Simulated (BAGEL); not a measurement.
# BNH4 (SMILES BN): levels of theory compared

We compute a comparison of 6 runs (HF/3-21G, B3LYP/6-31G*, B3LYP/6-31+G*, RI-MP2/6-31+G*, CIS/x2c-SVPall, CIS/cc-pVDZ) of BNH4. 

The results are computed with BAGEL 1.2.2.

8 further runs of the same task are left out: 7 that didn't finish, 1 set aside as unsound or not needed.

## 1. The system as given

The species is BNH4 (6 atoms), meant as a singlet with charge 0. SMILES: `BN`. The coordinates come from a PBE0-D4/def2-TZVP relaxation.

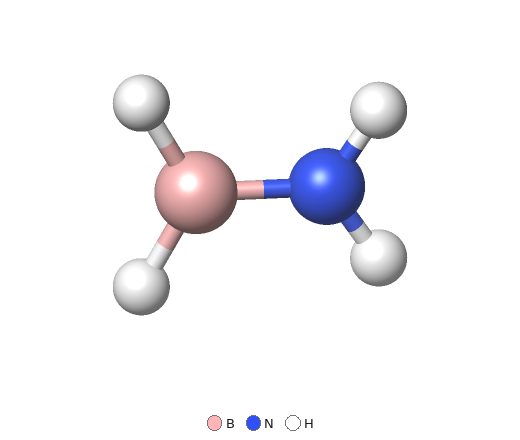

The structure, seen from a chosen angle (boron pink, nitrogen blue, hydrogen white).

## 2. The energy at HF/3-21G (run 1)

hf.json

```json
{ "bagel": [

{
  "title": "molecule",
  "basis": "3-21g",
  "df_basis": "qzvpp-jkfit",
  "angstrom": false,
  "geometry": [
    { "atom": "B", "xyz": [ -0.24226289, -1.28425787, -0.04837699 ] },
    { "atom": "N", "xyz": [  0.27608899,  1.28010048,  0.02040904 ] },
    { "atom": "H", "xyz": [  0.42670016, -2.58514534,  1.67713194 ] },
    { "atom": "H", "xyz": [ -1.34548500, -2.13293388, -1.83152256 ] },
    { "atom": "H", "xyz": [ -0.22979070,  2.48253321, -1.36211459 ] },
    { "atom": "H", "xyz": [  1.19430691,  2.11913888,  1.45754576 ] }
  ]
},
{ "title": "hf", "df": false },
{ "title": "print", "file": "orbitals.molden", "orbitals": true }

]}
```

Command:

```
$ BAGEL_NUM_THREADS=1 BAGEL hf.json > hf.out
```

Log:

```text
* using 1 threads per process

  ===============================================================
  ===============================================================

  *** Geometry ***

  { "atom" : "B", "xyz" : [     -0.242263,     -1.284258,     -0.048377 ] },
  { "atom" : "N", "xyz" : [      0.276089,      1.280100,      0.020409 ] },
  { "atom" : "H", "xyz" : [      0.426700,     -2.585145,      1.677132 ] },
  { "atom" : "H", "xyz" : [     -1.345485,     -2.132934,     -1.831523 ] },
  { "atom" : "H", "xyz" : [     -0.229791,      2.482533,     -1.362115 ] },
  { "atom" : "H", "xyz" : [      1.194307,      2.119139,      1.457546 ] },

  Number of auxiliary basis functions:      224

  Since a DF basis is specified, we compute 2- and 3-index integrals:
    o Being stored without compression. Storage requirement is 0.001 GB

  Number of basis functions:       26
  Number of electrons      :       16

    * METHOD: MOLECULE                             0.03

  *** RHF ***

  === Nuclear Repulsion ===
    32.3160930549

      * DIIS with orbital gradients will be used.

  === RHF iteration (3-21g) ===
      0        -77.64740296          0.05923591           0.01
      1        -80.60821845          0.09689714           0.01
      2        -80.94724979          0.04310881           0.01
      3        -81.03985108          0.00735726           0.01
      4        -81.04289766          0.00147224           0.01
      5        -81.04307909          0.00042568           0.01
      6        -81.04309298          0.00006342           0.01
      7        -81.04309362          0.00000942           0.01
      8        -81.04309363          0.00000165           0.01
      9        -81.04309363          0.00000023           0.01
     10        -81.04309363          0.00000005           0.01
     11        -81.04309363          0.00000001           0.01
     12        -81.04309363          0.00000000           0.01
    * SCF iteration converged.

    * Permanent dipole moment:
           (   -0.161003,    -0.797241,    -0.021365) a.u.

    * METHOD: HF                                   0.11

    * METHOD: PRINT                                0.00

  ===============================================================
```

It took 0.3 s on 1 thread of Arm Neoverse V2, shared host.

## 3. Energy and gradient at B3LYP/6-31G(d) (density fitting with qzvpp-jkfit, Cartesian functions) (run 2)

job.json

```json
{ "bagel" : [

{
  "title" : "molecule",
  "basis" : "6-31gs.json",
  "df_basis" : "qzvpp-jkfit",
  "angstrom" : true,
  "cartesian" : true,
  "geometry" : [
    { "atom" : "B", "xyz" : [      -0.128200,      -0.679600,      -0.025600 ] },
    { "atom" : "N", "xyz" : [       0.146100,       0.677400,       0.010800 ] },
    { "atom" : "H", "xyz" : [       0.225800,      -1.368000,       0.887500 ] },
    { "atom" : "H", "xyz" : [      -0.712000,      -1.128700,      -0.969200 ] },
    { "atom" : "H", "xyz" : [      -0.121600,       1.313700,      -0.720800 ] },
    { "atom" : "H", "xyz" : [       0.632000,       1.121400,       0.771300 ] }
  ]
},

{
  "title" : "force",
  "method" : [
    {
      "title" : "ks",
      "xc_func" : "b3lyp"
    }
  ]
}

]}
```

The basis set 6-31G* is read from a file made from the Basis Set Exchange's data (not shown).

Command:

```
$ BAGEL_NUM_THREADS=1 BAGEL job.json > job.out
```

Log:

```text
* using 1 threads per process

  ===============================================================
  ===============================================================

  Cartesian basis functions are used
  *** Geometry ***

  { "atom" : "B", "xyz" : [     -0.242263,     -1.284258,     -0.048377 ] },
  { "atom" : "N", "xyz" : [      0.276089,      1.280100,      0.020409 ] },
  { "atom" : "H", "xyz" : [      0.426700,     -2.585145,      1.677132 ] },
  { "atom" : "H", "xyz" : [     -1.345485,     -2.132934,     -1.831523 ] },
  { "atom" : "H", "xyz" : [     -0.229791,      2.482533,     -1.362115 ] },
  { "atom" : "H", "xyz" : [      1.194307,      2.119139,      1.457546 ] },

  Number of auxiliary basis functions:      262

[... 12 lines left out ...]
    * Removing 8985 points whose weight is below 1.00e-10
[... 13 lines left out ...]
    * SCF iteration converged.
[... 1 line left out ...]
    * Permanent dipole moment:
           (   -0.166528,    -0.824420,    -0.022091) a.u.

  * Nuclear energy gradient

    o Atom   0
        x          0.0012519139
        y          0.0062742241
        z          0.0001543144
    o Atom   1
        x         -0.0001033403
        y         -0.0007310741
        z          0.0000522542
    o Atom   2
        x          0.0000183779
        y          0.0001501864
        z         -0.0000256576
    o Atom   3
        x          0.0000511895
        y          0.0001434233
        z          0.0000418190
    o Atom   4
        x          0.0011052759
        y         -0.0033352855
        z          0.0032725261
    o Atom   5
        x         -0.0023200424
        y         -0.0025025266
        z         -0.0034920664
  * Gradient computed with                              0.82

    * METHOD: FORCE                                1.98

  ===============================================================
```

It took 2.2 s on 1 thread of Arm Neoverse V2, shared host; peak memory 0.36 GiB.

Runs 3 to 4 aren't shown in full; the table further down has their settings and results.

## 4. The excited states at CIS/x2c-SVPall (DKH2, density fitting with svp-jkfit) (run 5)

Changes to job.json since step 3:

```diff
@@ -4,6 +4,6 @@
   "title" : "molecule",
-  "basis" : "6-31gs.json",
-  "df_basis" : "qzvpp-jkfit",
-  "angstrom" : true,
-  "cartesian" : true,
+  "basis" : "x2c-svpall.json",
+  "df_basis" : "svp-jkfit",
+  "angstrom" : "true",
+  "dkh" : "true",
   "geometry" : [
@@ -18,11 +18,5 @@
 
-{
-  "title" : "force",
-  "method" : [
-    {
-      "title" : "ks",
-      "xc_func" : "b3lyp"
-    }
-  ]
-}
+{ "title" : "hf" },
+
+{ "title" : "cis", "nstate" : 3 }
```

The basis set x2c-SVPall is read from a file made from the Basis Set Exchange's data (not shown).

Command:

```
$ BAGEL_NUM_THREADS=1 BAGEL job.json > job.out
```

Log:

```text
* using 1 threads per process

  ===============================================================
  ===============================================================

  *** Geometry ***

  { "atom" : "B", "xyz" : [     -0.242263,     -1.284258,     -0.048377 ] },
  { "atom" : "N", "xyz" : [      0.276089,      1.280100,      0.020409 ] },
  { "atom" : "H", "xyz" : [      0.426700,     -2.585145,      1.677132 ] },
  { "atom" : "H", "xyz" : [     -1.345485,     -2.132934,     -1.831523 ] },
  { "atom" : "H", "xyz" : [     -0.229791,      2.482533,     -1.362115 ] },
  { "atom" : "H", "xyz" : [      1.194307,      2.119139,      1.457546 ] },

  Number of auxiliary basis functions:      224

  Since a DF basis is specified, we compute 2- and 3-index integrals:
    o Being stored without compression. Storage requirement is 0.004 GB

  Number of basis functions:       48
  Number of electrons      :       16

    * METHOD: MOLECULE                             0.04

  *** RHF ***

  === Nuclear Repulsion ===
    32.3160930479

      * DIIS with orbital gradients will be used.

  === RHF iteration (x2c-svpall.json) ===
      0        -81.35141941          0.02786435           0.00
      1        -81.43990223          0.01534755           0.00
      2        -81.46867720          0.00210037           0.00
[... 7 lines of this table left out ...]
     10        -81.46945999          0.00000001           0.00
    * SCF iteration converged.

    * Permanent dipole moment:
           (   -0.149342,    -0.739465,    -0.019804) a.u.

    * METHOD: HF                                   0.10

  === CIS iteration ===

        0     0     0.32270119     0.00428382      0.00
        0     1     0.35036309     0.00478183      0.00
        0     2     0.38614308     0.00968774      0.00
[... 31 lines of this table left out ...]
        8 *   2     0.35273480     0.00000068      0.00

    * CIS converged

    * Permanent dipole moment: Transition 0 -> 0
           (   -0.000037,    -0.000015,    -0.000003) a.u.

    * Permanent dipole moment: Transition 0 -> 1
           (   -0.218345,     0.041023,     0.115566) a.u.

    * Permanent dipole moment: Transition 0 -> 2
           (    0.156191,     0.772688,     0.020679) a.u.

    * METHOD: CIS                                  0.04

  ===============================================================
```

It took 0.34 s on 1 thread of Arm Neoverse V2, shared host.

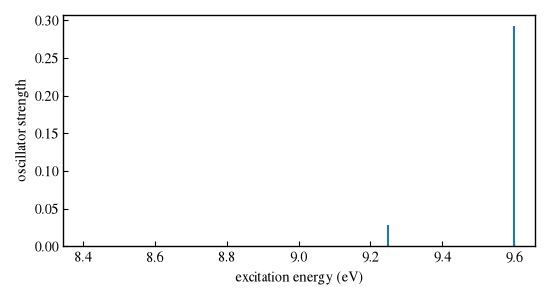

Vertical excitations as sticks.

The roots found:

| excited state | energy (eV) | strength |
| --- | --- | --- |
| 1 | 8.405 | 0.0000 |
| 2 | 9.249 | 0.0284 |
| 3 | 9.598 | 0.2925 |

## 5. The excited states at CIS/cc-pVDZ (DKH2, density fitting with cc-pvdz-jkfit, Cartesian functions) (run 6)

job.json

```json
{ "bagel" : [

{
  "title" : "molecule",
  "basis" : "cc-pvdz.json",
  "df_basis" : "cc-pvdz-jkfit",
  "cartesian" : "true",
  "dkh" : "true",
  "geometry" : [
    { "atom" : "B", "xyz" : [    -0.24226289,    -1.28425787,    -0.04837699 ] },
    { "atom" : "N", "xyz" : [     0.27608899,     1.28010048,     0.02040904 ] },
    { "atom" : "H", "xyz" : [     0.42670016,    -2.58514534,     1.67713194 ] },
    { "atom" : "H", "xyz" : [    -1.34548500,    -2.13293388,    -1.83152256 ] },
    { "atom" : "H", "xyz" : [    -0.22979070,     2.48253321,    -1.36211459 ] },
    { "atom" : "H", "xyz" : [     1.19430691,     2.11913888,     1.45754576 ] }
  ]
},

{
  "title" : "hf"
},

{
  "title" : "cis",
  "nstate" : 2
}

]}
```

The basis set cc-pVDZ is read from a file made from the Basis Set Exchange's data (not shown).

Command:

```
$ BAGEL_NUM_THREADS=1 BAGEL job.json > job.out
```

Log:

```text
* using 1 threads per process

  ===============================================================
  ===============================================================

  Cartesian basis functions are used
  *** Geometry ***

  { "atom" : "B", "xyz" : [     -0.242263,     -1.284258,     -0.048377 ] },
  { "atom" : "N", "xyz" : [      0.276089,      1.280100,      0.020409 ] },
  { "atom" : "H", "xyz" : [      0.426700,     -2.585145,      1.677132 ] },
  { "atom" : "H", "xyz" : [     -1.345485,     -2.132934,     -1.831523 ] },
  { "atom" : "H", "xyz" : [     -0.229791,      2.482533,     -1.362115 ] },
  { "atom" : "H", "xyz" : [      1.194307,      2.119139,      1.457546 ] },

  Number of auxiliary basis functions:      262

  Since a DF basis is specified, we compute 2- and 3-index integrals:
    o Being stored without compression. Storage requirement is 0.005 GB

  Number of basis functions:       50
  Number of electrons      :       16

    * METHOD: MOLECULE                             0.04

  *** RHF ***

  === Nuclear Repulsion ===
    32.3160930549

      * DIIS with orbital gradients will be used.

  === RHF iteration (cc-pvdz.json) ===
      0        -66.79282054          0.13219890           0.01
      1        -67.50036677          0.17981136           0.01
      2        -80.85106203          0.06036773           0.01
[... 11 lines of this table left out ...]
     14        -81.53277538          0.00000001           0.01
    * SCF iteration converged.

    * Permanent dipole moment:
           (   -0.148304,    -0.734296,    -0.019667) a.u.

    * METHOD: HF                                   0.13

  === CIS iteration ===

        0     0     0.32310932     0.00425630      0.00
        0     1     0.38402466     0.00956990      0.00

[... 19 lines of this table left out ...]
        7     1     0.35042068     0.00000073      0.00

    * CIS converged

    * Permanent dipole moment: Transition 0 -> 0
           (    0.000038,     0.000016,     0.000004) a.u.

    * Permanent dipole moment: Transition 0 -> 1
           (    0.155532,     0.769447,     0.020594) a.u.

    * METHOD: CIS                                  0.04

  ===============================================================
```

Wall time 0.38 s (1 thread of Arm Neoverse V2, shared host).

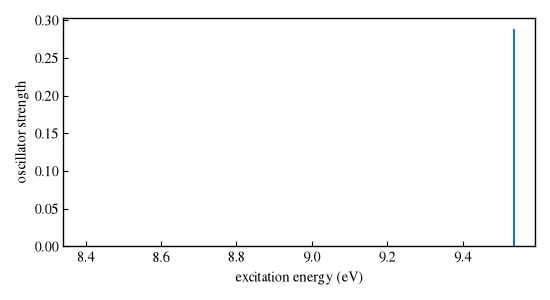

Vertical excitations as sticks.

The roots found:

| excited state | energy (eV) | strength |
| --- | --- | --- |
| 1 | 8.398 | 0.0000 |
| 2 | 9.535 | 0.2881 |

## 6. The series

| run | level | integral approximation | Cartesian functions | energy (Eh) | dipole moment (D) | wall time |
| --- | --- | --- | --- | --- | --- | --- |
| 1 | HF/3-21G | none | no | -81.043094 | 2.07 | 0.3 s |
| 2 | B3LYP/6-31G* (density fitting with qzvpp-jkfit, Cartesian functions) | qzvpp-jkfit | yes | -82.039245 | 2.14 | 2.2 s |
| 3 | B3LYP/6-31+G* (density fitting with qzvpp-jkfit, spherical functions) | qzvpp-jkfit | no | -82.044967 | 1.98 | 2.6 s |
| 4 | RI-MP2/6-31+G* (density fitting with qzvpp-jkfit, cc-pv5z-ri for correlation, spherical functions) | qzvpp-jkfit | no | -81.735739 | 1.98 | 1.7 s |
| 5 | CIS/x2c-SVPall (DKH2, density fitting with svp-jkfit) | svp-jkfit | no | -81.469460 | – | 0.34 s |
| 6 | CIS/cc-pVDZ (DKH2, density fitting with cc-pvdz-jkfit, Cartesian functions) | cc-pvdz-jkfit | yes | -81.532775 | – | 0.38 s |

## 7. Outcome

| quantity | value |
| --- | --- |
| run 6: ground-state or mean-field energy | -81.53278 Eh |
| run 6: lowest excitation energy | 8.40 eV |

What this shows: Over runs 1, 2, 3, 4 the dipole moment (its size) runs from 1.98 D (B3LYP/6-31+G*) to 2.14 D (B3LYP/6-31G*). All runs together took 7.5 s, the longest 2.6 s.
